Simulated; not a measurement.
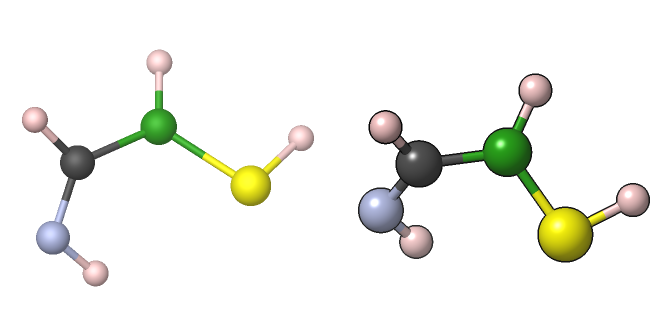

Two views of one molecule. Colours: nitrogen light blue, carbon dark grey, boron green, sulfur yellow, hydrogen pink.

The computed structure is the end point of a PBE0-D4/def2-TZVP optimisation. No frequency run is at hand to confirm it as a minimum.

Description:

Formula CH4BNS. This geometry has C1 symmetry. Coordination: 1 N bent; 1 C trigonal planar; 1 B trigonal planar; 1 S bent.

More results for the same structure follow; atom numbers are the same in all pictures, views and colours differ.

### Shape

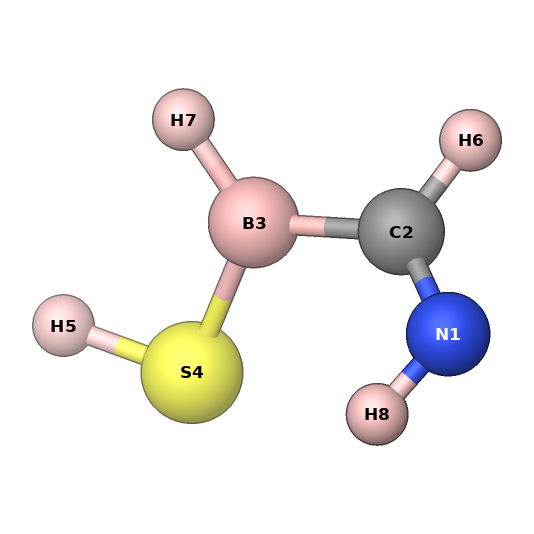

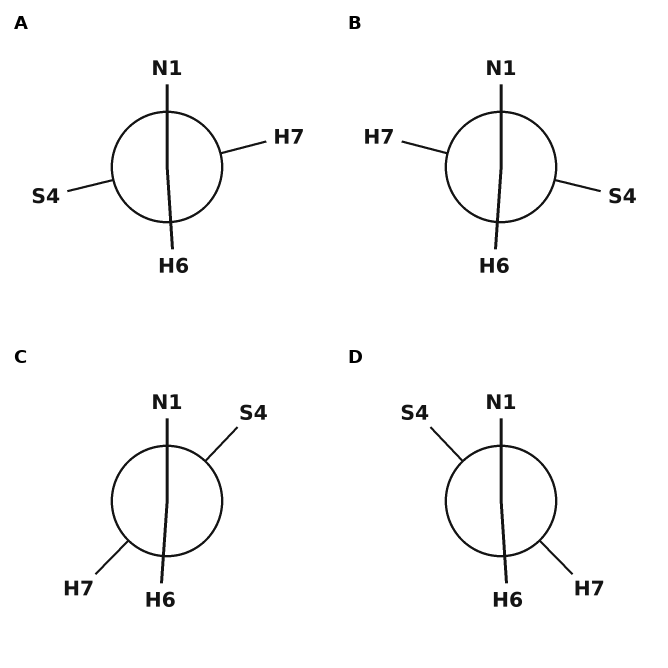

Depth is shown by fading: the farther an atom, the more it takes the colour of the background. Bonds that would overlap in a projection are set slightly apart. No frequency run is at hand to confirm it as a minimum.

Which Newman projection shows the view along C2–B3, with C2 in front?

D. The torsion angle N1–C2–B3–S4 is −44°, synclinal (gauche).

### Electronic properties

No frequency run is at hand to confirm it as a minimum. Method: RKS PBE0-D4/def2-TZVPP.

What is the dispersion correction?

−12.3 kJ/mol.

What is the HOMO energy (Kohn–Sham orbital)?

−7.45 eV.

What is the HOMO–LUMO gap?

5.35 eV.

### Charges

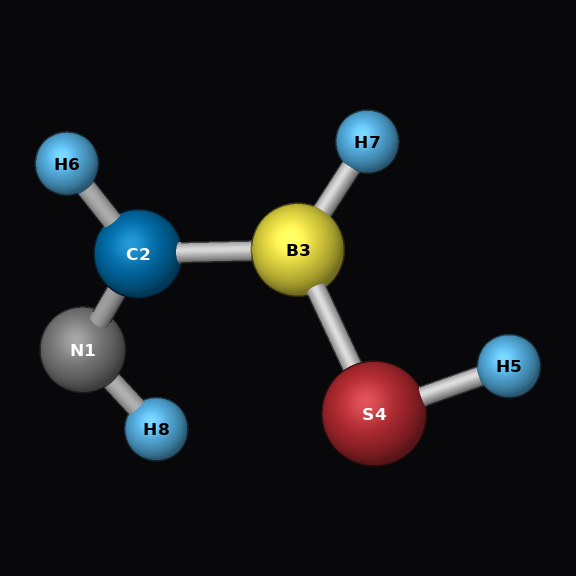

The questions are on Mulliken charges. No frequency run is at hand to confirm it as a minimum. Level of theory: RKS PBE0-D4/def2-TZVP.

List the Mulliken charges.

```tsv
atom	value (e)
N1	−0.29
C2	−0.09
B3	0.00
S4	−0.15
H5	0.17
H6	0.12
H7	0.04
H8	0.21
```

### Dipole moment

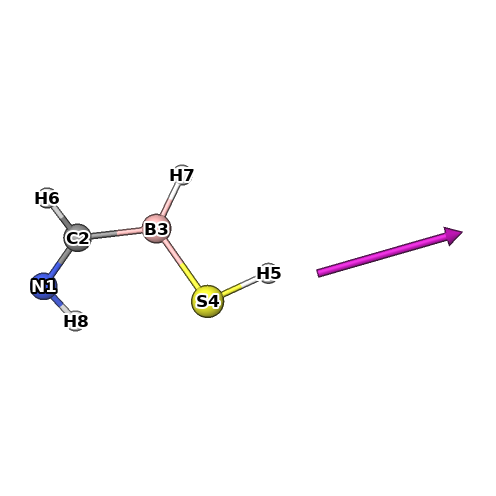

The arrow beside the molecule shows the direction of the dipole moment, from the negative to the positive end (its length means nothing). No frequency run is at hand to confirm it as a minimum. Method: RKS PBE0-D4/def2-TZVP.

How large is the dipole moment?

2.73 D; it points from the side of N1 to the side of H5 (the outermost atoms at the two ends).

Mulliken values depend strongly on the basis set and can even reverse the polarity of a bond.

Wall-clock times with 8 atoms in the input: PBE0-D4/def2-TZVPP, 4 s; PBE0-D4/def2-TZVP, 42 s. They ran on 2 threads of Arm Neoverse V1. Launch command: `dft run in.yaml --threads 2 --pin off --events-out ev --progress --plain --max-ram 4352MiB`. Each time covers all that its run computed. The hosts were shared with other jobs. The program was a development build.
